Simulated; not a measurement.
# Simulated STM of Ni(110)-(2x1)-O added row, part 4 of 4

Wanted: filled- and empty-state images of Ni(110)-(2x1)-O added row.

Plane-wave DFT, r2SCAN, built-in PAW (the session's first sound run).

So far, work function, upper face (eV): step 2 (relaxation, r2SCAN) 4.85; step 3 (band densities for the images, r2SCAN) 4.86; step 4 (another functional: hamiltonian.xc = "pbe") 4.85; step 5 (another functional: hamiltonian.xc = "lda") 5.28.

## 6. The same run with other settings

This step: plane-wave DFT, r2SCAN, built-in PAW; Tersoff-Hamann images.

A run with a changed input: it repeats the earlier run that gave the images with kpoints.mp_grid.grid from [18, 12, 1] to [4, 3, 1]; its output block differs too.

The input, input.yaml:

```yaml
crystal:
  lattice:
    - [3.52, 0.0, 0.0]
    - [0.0, 4.9780317396, 0.0]
    - [0.0, 0.0, 22.0780317396]
  atoms:
    - { symbol: Ni, position: [0.0, 0.0, 0.3849980877], spin: 0.7 }
    - { symbol: Ni, position: [0.0, 0.5, 0.3849980877], spin: 0.7 }
    - { symbol: Ni, position: [0.5, 0.25, 0.4413666965], spin: 0.7 }
    - { symbol: Ni, position: [0.5, 0.75, 0.4413666965], spin: 0.7 }
    - { symbol: Ni, position: [0.0, 0.0, 0.4924925283], spin: 0.7 }
    - { symbol: Ni, position: [0.0, 0.5, 0.4954138194], spin: 0.7 }
    - { symbol: Ni, position: [0.5, 0.2538811704, 0.5498951834], spin: 0.7 }
    - { symbol: Ni, position: [0.5, 0.7461188296, 0.5498951834], spin: 0.7 }
    - { symbol: Ni, position: [0.0, 0.0, 0.6054472472], spin: 0.7 }
    - { symbol: O, position: [0.5, 0.0, 0.6184209534] }
magnetization:
  spin_polarized: true
kpoints:
  mp_grid: { grid: [4, 3, 1] }
hamiltonian:
  xc: r2scan
scf:
  occupations: { method: fermi_dirac, width: 0.05 }
  convergence: { dr2_threshold: 1.0e-09 }
  n_extra_bands: 22
efield:
  axis: 3
  dipole_correction: true
  ramp_position: 0.97
  ramp_width: 0.06
output:
  band_densities: [{ e_range: [-0.7, 0] }, { e_range: [0, 0.7] }]
  write_potential: true
  write_density: true
  volumetric_format: npy
```

Started as:

```bash
dft run input.yaml --threads 4 --pin off --max-ram 12288MiB --backend cpu --events-out ev --progress --plain --runs-dir out
```

Numbers of over 12 decimals in the logs are rounded to 6 here.

The program printed:

```text
[...]
Crystal: 10 atoms, lattice volume = 386.866 Å³
Basis set: ecut = 500 eV, 9835 PW (Γ), exchange–correlation on 108×160×648 points (64 copies of the dense FFT grid, shifted against one another)
Bands: 106, of which v1, the nominal top of the filled ones, is band 84 counted from 1 (83 counted from 0)
Symmetry: 4 space group operations
k-points: 6 of 12
[...]
Starting moments: Σ|m| = 6.3 μB on 9 of 10 sites
[...]
SCF iter   1: F=—  HF=-53160.019584 eV  |F-HF|=—  |Δ(HF+E_count)|=         —  Δρ=2.86e-2 (↑2.83e-2 ↓2.86e-2)  dr2=1.11e1  dr2_τ=1.30e-1  dr2_m=1.49e0  M=7.456 μB ∫|m|=7.938 μB  β_m=1.00  ethr=3.10e-3  p=0.000 e·Å  D=3.67e-8 V/Å  ΔV_dip=-0.00 eV  dr2_dipole=1.29e-2  V_vac-E_F(+/−)=7.34/7.34 eV  ⟨swp⟩=10.2  Hψ=6479  notcnv=0  defer=51
[...]
SCF iter  33: F=-53170.750435 eV  HF=-53170.750435 eV  |F-HF|=3.78e-10  |Δ(HF+E_count)|=  3.64e-11  Δρ=2.78e-7 (↑2.23e-8 ↓2.78e-7)  dr2=4.51e-10  dr2_τ=8.48e-13  dr2_m=6.30e-11  M=7.190 μB ∫|m|=8.792 μB  ethr=1.00e-12  p=-0.064 e·Å  D=-3.00e-2 V/Å  ΔV_dip=0.66 eV  dr2_dipole=5.54e-11  V_vac-E_F(+/−)=4.82/4.16 eV  ⟨swp⟩=6.2  Hψ=3444  notcnv=0
SCF 1 converged in 33 iterations: F = -53170.750435 eV  dr2 = 4.51e-10
[...]
Symmetry: 2 space group operations
k-points: 6 of 12 (time reversal used)
[...]
SCF iter   4: F=—  HF=-53170.750806 eV  |F-HF|=—  |Δ(HF+E_count)|=   1.25e-2  Δρ=2.18e-3 (↑2.63e-4 ↓2.18e-3)  dr2=5.81e-2  dr2_τ=5.33e-5  dr2_m=3.37e-3  M=7.191 μB ∫|m|=8.794 μB  ethr=5.95e-7  p=-0.063 e·Å  D=-2.97e-2 V/Å  ΔV_dip=0.66 eV  dr2_dipole=1.08e-2  V_vac-E_F(+/−)=4.82/4.16 eV  ⟨swp⟩=1.9  Hψ=3982  notcnv=0
an SCF along what the orbitals of the run's state read of its open shells (or to have them read: on a GPU, or by another smearing), with 2 of the crystal's symmetry operations given up, reached no lower state that the run goes on to. This is no proof of a minimum
[...]
SCF converged after 33 iterations
[...]
Magnetization: 7.1896 μB (87.5948 up, 80.4052 down)
Absolute magnetization: 8.8002 μB (∫|ρ↑−ρ↓|, with the PAW one-centre terms)
[...]
Per-site moments (μB) at R_I (Å): [(0.920284, 0.978972), (0.987072, 1.005577), (0.746319, 0.988421), (0.746319, 0.988421), (0.880994, 0.978972), (0.833719, 1.005577), (0.837069, 0.813177), (0.837069, 0.813177), (0.744483, 0.735552), (0.211365, 0.735552)]
Free energy (F): -53170.750435 eV
[...]
Internal energy: -53170.683412 eV  (E = F + TS)
E sigma→0 (E₀):  -53170.716924 eV
Entropy (-TS):   -0.067023 eV (-6.702 meV/atom)
Fermi energy:    1.498879 eV
Dipole field:    D = -0.030016 V/Å  (p = -0.064173 e·Å, saw-weighted, corrected)
Work function:   Φ+ = 4.8217 eV   Φ− = 4.1590 eV
[...]
--- Band table (eV; the first three rows and the last of 12) ---
  k-point 0 ↑: bands = [... 80 lower, 0.3966, 0.4499, 0.4750, 0.4834, 0.5552, 0.5960, 0.7183, 2.0737, ... 18 higher]
  k-point 1 ↑: bands = [... 80 lower, 0.3031, 0.3497, 0.3872, 0.3923, 0.4374, 0.4691, 0.5832, 0.6427, ... 18 higher]
  k-point 2 ↑: bands = [... 80 lower, 0.3818, 0.4163, 0.4801, 0.5183, 0.5221, 0.6888, 0.8697, 2.3008, ... 18 higher]
  k-point 5 ↓: bands = [... 80 lower, 1.5332, 1.8332, 1.8832, 1.9422, 1.9564, 2.0125, 2.2492, 2.3149, ... 18 higher]
--- Band densities, each state counted as filled ---
  window                                       electrons  max residual (eV)  cut levels
  e_range: [-0.7, 0]                 1.000000 + 7.333333             2.7e-6           0
  e_range: [0, 0.7]                  0.666667 + 6.000000             6.8e-5           0
```

The job ended after 4 min (4 threads of Arm Neoverse V1, shared host; peak memory 2.3 GiB).

```csv
quantity,this run,earlier run,difference
"work function, upper face (eV)",4.822,4.859,-0.038
"work function, lower face (eV)",4.159,4.160,-6.4e-4
dipole along the normal (e·Å),-0.06417,-0.06775,0.0036
total moment (μB),7.190,7.253,-0.063
decay constant at -0.7 V (Å⁻¹),1.409,1.391,0.018
"corrugation at -0.7 V, setpoint from 3.5 Å (Å)",0.8827,0.8465,0.036
"corrugation at -0.7 V, setpoint from 3.5 Å, polarised tip (Å)",0.8735,0.8604,0.013
decay constant at +0.7 V (Å⁻¹),1.243,1.277,-0.035
"corrugation at +0.7 V, setpoint from 3.5 Å (Å)",0.6071,0.5704,0.037
```

What moves beyond 0.01 in its unit (for the dipole 0.5 % and 5e-5 e·Å, for corrugations under 0.1 Å a tenth of their size): dipole along the normal (+0.00358 e·Å), work function, upper face (-0.0376 eV), corrugation at +0.7 V, setpoint from 3.5 Å (+0.0367 Å), corrugation at -0.7 V, setpoint from 3.5 Å (+0.0362 Å) and decay constant at +0.7 V (-0.0345 Å⁻¹), among others.

The change shows in the results, which are not taken further.

## 7. Varying the input

Another changed input: it repeats the earlier run that gave the images with scf.lower_state_search to off and scf.mixing.preconditioner to none; its output block differs too.

Edit input.yaml of step 6 so:

```diff
@@ -19,3 +19,3 @@
 kpoints:
-  mp_grid: { grid: [4, 3, 1] }
+  mp_grid: { grid: [18, 12, 1] }
 hamiltonian:
@@ -26,2 +26,4 @@
   n_extra_bands: 22
+  lower_state_search: "off"
+  mixing: { preconditioner: none }
 efield:
```

The program printed:

```text
[...]
Crystal: 10 atoms, lattice volume = 386.866 Å³
Basis set: ecut = 500 eV, 9835 PW (Γ), exchange–correlation on 108×160×648 points (64 copies of the dense FFT grid, shifted against one another)
Bands: 106, of which v1, the nominal top of the filled ones, is band 84 counted from 1 (83 counted from 0)
Symmetry: 4 space group operations
k-points: 70 of 216
[...]
Starting moments: Σ|m| = 6.3 μB on 9 of 10 sites
[...]
SCF iter   1: F=-53130.573212 eV  HF=-53173.575202 eV  |F-HF|=4.30e1  |Δ(HF+E_count)|=         —  Δρ=5.72e-2 (↑3.85e-2 ↓5.72e-2)  dr2=4.90e1  dr2_τ=1.34e-1  dr2_m=1.16e0  M=5.345 μB ∫|m|=5.653 μB  β_m=0.30  ethr=3.10e-3  p=0.000 e·Å  D=3.67e-8 V/Å  ΔV_dip=-0.00 eV  dr2_dipole=7.02e-1  V_vac-E_F(+/−)=9.49/9.49 eV  ⟨swp⟩=9.7  Hψ=76760  notcnv=0  defer=662
[...]
SCF iter  14: F=-53170.623956 eV  HF=-53170.583566 eV  |F-HF|=4.04e-2  |Δ(HF+E_count)|=   3.74e-2  Δρ=4.48e-3 (↑3.89e-3 ↓4.48e-3)  dr2=8.13e-3  dr2_τ=3.10e-4  dr2_m=5.77e-2  M=6.997 μB ∫|m|=8.234 μB  β_m=1.20  ethr=2.47e-5  p=-0.089 e·Å  D=-4.15e-2 V/Å  ΔV_dip=0.92 eV  dr2_dipole=3.11e-5  V_vac-E_F(+/−)=5.16/4.25 eV  ⟨swp⟩=2.4  Hψ=23481  notcnv=0  defer=1587
[...]
spin-set hold released at iteration 14 (site moments contracting): the magnetisation degrees of freedom join the quasi-Newton model from the next iteration; the mixer history was flushed
SCF iter  15: F=-53169.723315 eV  HF=-53170.549489 eV  |F-HF|=8.26e-1  |Δ(HF+E_count)|=   3.41e-2  Δρ=8.29e-3 (↑1.50e-3 ↓8.29e-3)  dr2=7.83e-1  dr2_τ=7.80e-4  dr2_m=4.46e-2  M=7.015 μB ∫|m|=8.348 μB  β_m=1.20  ethr=4.84e-6  p=-0.092 e·Å  D=-4.31e-2 V/Å  ΔV_dip=0.95 eV  dr2_dipole=1.81e-1  V_vac-E_F(+/−)=5.14/4.19 eV  ⟨swp⟩=2.6  Hψ=28039  notcnv=0  defer=1585  κ⁻¹=1.0e0(r=1)
[...]
SCF iter  74: F=-53170.681670 eV  HF=-53170.681670 eV  |F-HF|=1.48e-9  |Δ(HF+E_count)|=  8.29e-10  Δρ=4.69e-7 (↑2.20e-7 ↓4.69e-7)  dr2=6.90e-10  dr2_τ=3.82e-12  dr2_m=9.56e-11  M=7.253 μB ∫|m|=8.801 μB  ethr=1.00e-12  p=-0.068 e·Å  D=-3.17e-2 V/Å  ΔV_dip=0.70 eV  dr2_dipole=2.02e-11  V_vac-E_F(+/−)=4.86/4.16 eV  ⟨swp⟩=4.8  Hψ=36003  notcnv=0
SCF 1 converged in 74 iterations: F = -53170.681670 eV  dr2 = 6.90e-10
[...]
SCF converged after 74 iterations
Magnetization: 7.2530 μB (87.6265 up, 80.3735 down)
Absolute magnetization: 8.8089 μB (∫|ρ↑−ρ↓|, with the PAW one-centre terms)
[...]
Per-site moments (μB) at R_I (Å): [(0.922612, 0.978972), (0.995933, 1.005577), (0.770115, 0.988421), (0.770115, 0.988421), (0.897983, 0.978972), (0.849155, 1.005577), (0.853075, 0.813177), (0.853075, 0.813177), (0.697067, 0.735552), (0.187987, 0.735552)]
Free energy (F): -53170.681670 eV
[...]
Internal energy: -53170.604361 eV  (E = F + TS)
E sigma→0 (E₀):  -53170.643016 eV
Entropy (-TS):   -0.077310 eV (-7.731 meV/atom)
Fermi energy:    1.487812 eV
Dipole field:    D = -0.031681 V/Å  (p = -0.067732 e·Å, saw-weighted, corrected)
Work function:   Φ+ = 4.8592 eV   Φ− = 4.1597 eV
[...]
--- Band table (eV; the first three rows and the last of 140) ---
  k-point 0 ↑: bands = [... 80 lower, 0.3490, 0.4131, 0.4416, 0.4454, 0.5306, 0.5528, 0.6913, 2.0492, ... 18 higher]
  k-point 1 ↑: bands = [... 80 lower, 0.3524, 0.3934, 0.4287, 0.4409, 0.5126, 0.5635, 0.6826, 1.7153, ... 18 higher]
  k-point 2 ↑: bands = [... 80 lower, 0.3389, 0.3434, 0.4008, 0.4185, 0.4752, 0.5770, 0.6450, 1.1795, ... 18 higher]
  k-point 69 ↓: bands = [... 80 lower, 1.4268, 1.8239, 1.8714, 1.9204, 1.9239, 2.0528, 2.2117, 2.2636, ... 18 higher]
--- Band densities, each state counted as filled ---
  window                                       electrons  max residual (eV)  cut levels
  e_range: [-0.7, 0]                 1.106481 + 7.550926             4.6e-6           0
  e_range: [0, 0.7]                  0.898148 + 6.421296             1.4e-4           0
```

It took 37 min on 4 threads; peak memory 7 GiB; 2.4 h of CPU time.

This step gave:

* energy at zero smearing: -53170.6430 eV
* total moment: 7.253 μB
* work function, upper face: 4.859 eV
* work function, lower face: 4.160 eV
* dipole along the normal: -0.06773 e·Å
* decay constant at -0.7 V: 1.391 Å⁻¹
* decay constant at +0.7 V: 1.277 Å⁻¹
* step between the vacuum levels: 0.6994 eV

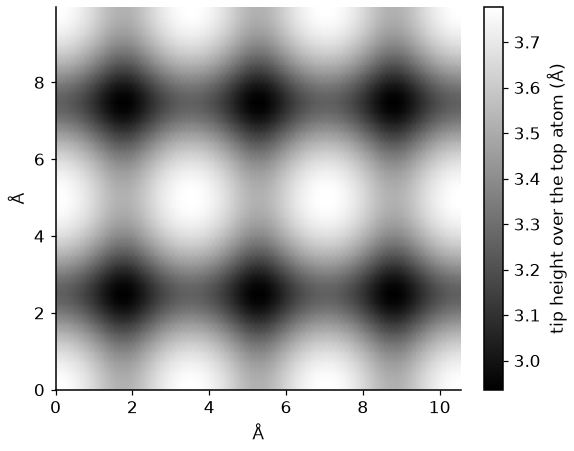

Tip height over the top atom over a1 and a2. Constant current at the density 2.773e-06 e/Å^3, sample bias -0.7 V. The cell is repeated, with its origin at the lower left corner.

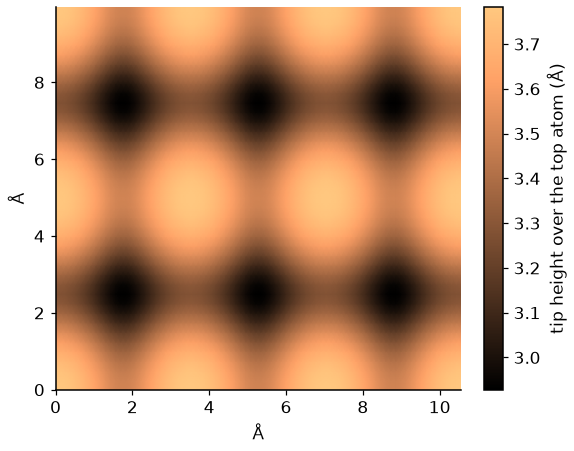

Tip height over the top atom over a1 and a2. Constant current at the density 1.972e-06 e/Å^3, sample bias -0.7 V, tip polarisation 0.4 along the up spin. The cell is repeated, with its origin at the lower left corner.

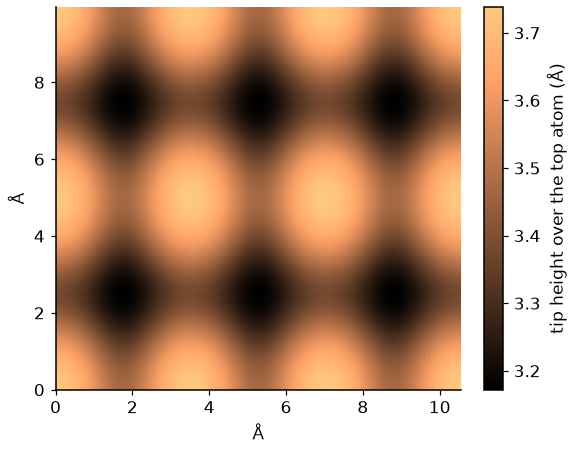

Tip height over the top atom over a1 and a2. Constant current at the density 2.007e-06 e/Å^3, sample bias +0.7 V. The cell is repeated, with its origin at the lower left corner.

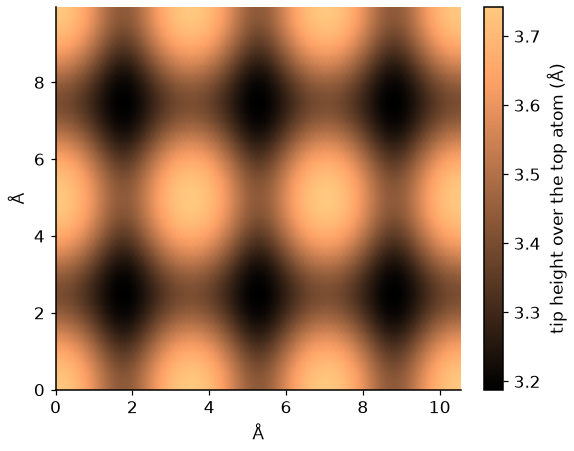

Tip height over the top atom over a1 and a2. Constant current at the density 1.803e-06 e/Å^3, sample bias +0.7 V, tip polarisation 0.4 along the up spin. The cell is repeated, with its origin at the lower left corner.

```csv
quantity,this run,earlier run,difference
"work function, upper face (eV)",4.859,4.859,-7.4e-5
"work function, lower face (eV)",4.160,4.160,1.0e-4
dipole along the normal (e·Å),-0.06773,-0.06775,1.7e-5
total moment (μB),7.253,7.253,7.2e-6
decay constant at -0.7 V (Å⁻¹),1.391,1.391,-4.4e-5
"corrugation at -0.7 V, setpoint from 3.5 Å (Å)",0.8465,0.8465,-8.6e-7
"corrugation at -0.7 V, setpoint from 3.5 Å, polarised tip (Å)",0.8604,0.8604,9.7e-7
decay constant at +0.7 V (Å⁻¹),1.277,1.277,-7.0e-5
"corrugation at +0.7 V, setpoint from 3.5 Å (Å)",0.5704,0.5704,-4.2e-6
```

Nothing in the table moves by 0.01 in its unit (for the dipole 0.5 % and 5e-5 e·Å). The run took 74 SCF cycles against 37.

## 8. What came out

```yaml
work_function: 4.86 eV
filled_states_sample_bias_minus_0p2_v_setpoint_the_mean_density_at_3p5_a: corrugation 0.71 Å, highest over Ni
filled_states_sample_bias_minus_0p7_v_setpoint_the_mean_density_at_3p5_a: corrugation 0.85 Å, highest over Ni
filled_states_sample_bias_minus_1p5_v_setpoint_the_mean_density_at_3p5_a: corrugation 0.70 Å, highest over Ni
empty_states_sample_bias_plus_0p2_v_setpoint_the_mean_density_at_3p5_a: corrugation 0.63 Å, highest over Ni
empty_states_sample_bias_plus_0p7_v_setpoint_the_mean_density_at_3p5_a: corrugation 0.57 Å, highest over Ni
empty_states_sample_bias_plus_1p5_v_setpoint_the_mean_density_at_3p5_a: corrugation 0.44 Å, highest over Ni
```

What this shows: The bright spots lie over Ni in the filled states and over Ni in the empty states, with corrugations from 0.44 to 0.85 Å. Between 3 and 5 Å the density falls as exp(−2κz) with κ from 1.14 to 1.39 Å⁻¹, so the current drops by a factor of 9.7 to 16 per ångström. A spin-polarised tip changes the corrugation; over all biases run the largest change is from 0.71 to 0.82 Å. The Tersoff-Hamann model takes an s-wave tip and leaves out forces between tip and sample. The in-plane cell was held at the value typed in, not relaxed. The magnetic order is the one reached from the typed start; other orders were not compared.

[Logs are printed without paths, hosts, clocks, repeated set-up lines and the standing remarks that a program may print on its own settings, such as how far it seeks lower states.]

[Hosts, paths, dates, database ids (printed as entryN), source tags and the programs' standing remarks are cut or masked in the printed files.]
